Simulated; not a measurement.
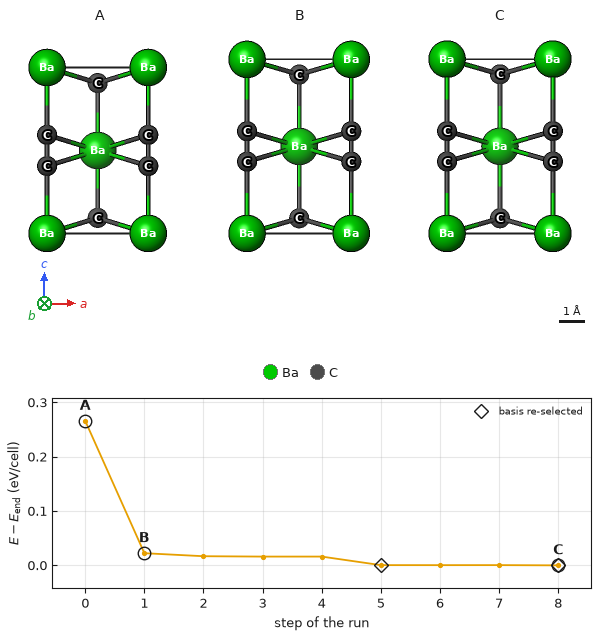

Frames of a relaxation of a crystal of BaC$_{2}$ (built on the CaC2 type), marked on the history of the run. A ball-and-stick model of the conventional cell (2 times the calculation's cell), seen along the b axis. Lengths and directions refer to the drawn axes.

Theory: DFT PBE, scalar-relativistic, plane waves, PAW. (plane-wave cutoff 420 eV; k-point mesh 12 × 12 × 12; occupations gaussian; smearing width 0.05 eV; no spin polarisation; cell and atoms relaxed; force threshold 0.01 eV/Å; at most 60 steps)

### Describe the path.

The largest moves relative to the cell, 0.049 Å, are those of C atoms. Ba stays in place. The drawn cell changes as follows: a = b 4.200 → 4.392 Å (+4.6 %), c 6.889 → 7.236 Å (+5.0 %); the volume changes by +14.9 %. Some distances before and after: Ba–C 2.797 → 2.987 Å, Ba–C 3.040 → 3.169 Å, C–C 1.295 → 1.263 Å. The space group stays I4/mmm (No. 139). After 6 accepted moves (8 points after the start) the energy has fallen by 0.266 eV per cell of the calculation. Largest force component: 2.9 eV/Å at the start, 0.0019 eV/Å at the end. The pressure goes from 5.53 to 0.00 GPa. At 2 points the geometry stayed and the basis and grid were re-selected for the new cell (energy shift of 15.7 meV per cell of the calculation at most each time). From step 0 to 1: C atoms move most (0.05 Å), volume +11.2 %, energy −0.244 eV per cell of the calculation. From step 1 to 8: volume +3.3 %, energy −22.4 meV per cell of the calculation.

```csv
step,"E − E(0), meV/atom","largest force component, eV/Å","pressure, GPa","volume, Å³/atom",note
0,0.00,2.8556,5.53,20.253,
1,-81.19,0.2288,1.27,22.527,
2,-83.04,0.1366,0.45,22.905,
3,-83.27,0.0089,-0.01,23.100,
4,-83.27,0.0033,0.00,23.110,
5,-88.51,0.0171,0.27,23.110,"same geometry, new basis"
6,-88.53,0.0005,0.05,23.243,
7,-88.51,0.0014,0.00,23.268,
8,-88.66,0.0019,0.00,23.268,"same geometry, new basis"
```

Cost: the PBE cell relaxation behind this (3 atoms in its input) took 54 s on 2 threads of Arm Neoverse V1, with a peak memory of 0.49 GiB. The command was `dft run input.yaml --threads 2 --pin off --max-ram 2662MiB --backend cpu --events-out ev --progress --plain --runs-dir out`. The host was shared, so the time is rough. The program was a development build.
